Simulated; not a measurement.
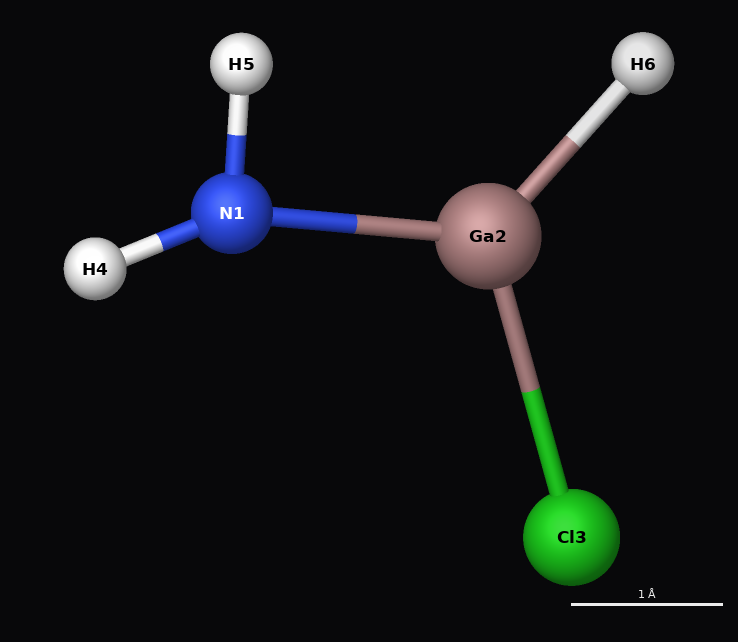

(Drawn from a calculation with the program.)

Geometry: moved along internal coordinates away from the minimum.

Give these bond angles: Ga2–N1–H4, Ga2–N1–H5, H4–N1–H5, N1–Ga2–Cl3, N1–Ga2–H6, Cl3–Ga2–H6.

```csv
angle,degrees
Ga2–N1–H4,153.0
Ga2–N1–H5,94.2
H4–N1–H5,112.8
N1–Ga2–Cl3,113.7
N1–Ga2–H6,126.1
Cl3–Ga2–H6,120.3
```

The run behind this (6 atoms in its input) took 1.6 s on 2 threads (processor not recorded). The program was a development build.
